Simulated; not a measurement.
# States layer by layer in H/Cu(111)

The density of states of H/Cu(111), projected onto the atoms of each layer (PBE, 6 × 6 k-points in the plane). Symbols along the top name the layers, the dashed line is the Fermi level. The brightest or darkest 1 % of values share one colour.

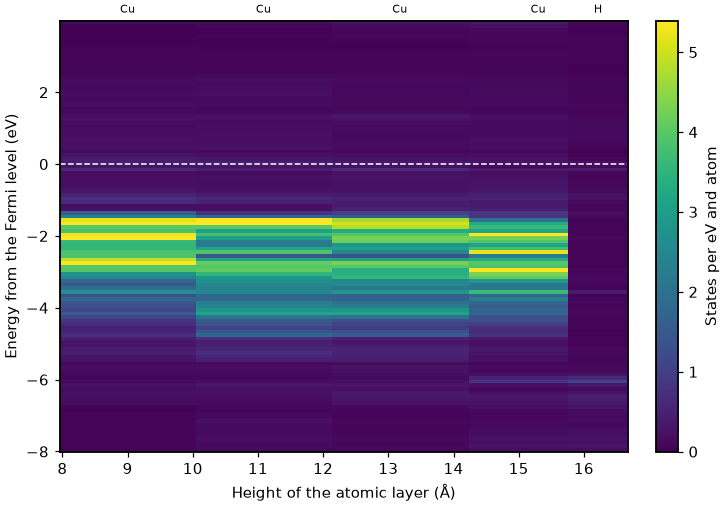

The filled H states in this window gather around −6.3 eV: 40 % of them lie within 0.75 eV of it. Within 1 eV of the Fermi level the Cu layer at 9.0 Å has the most states, 0.29 per eV and atom, and the H layer at 16.2 Å the fewest, 0.14. There is one H atom to 11.3 Å² of surface. H sits on the upper face alone, in fcc hollows; whether it would rather sit elsewhere isn't told here. The lower face is bare.

Unless a measurement is named, the values are calculated.

Measured cost: 2.9 min on 4 threads of Arm Neoverse V2, shared host (relaxation of atoms and DOS, PBE, Cu8H, 18 atoms, k-mesh 6×6×1, cutoff 420 eV).
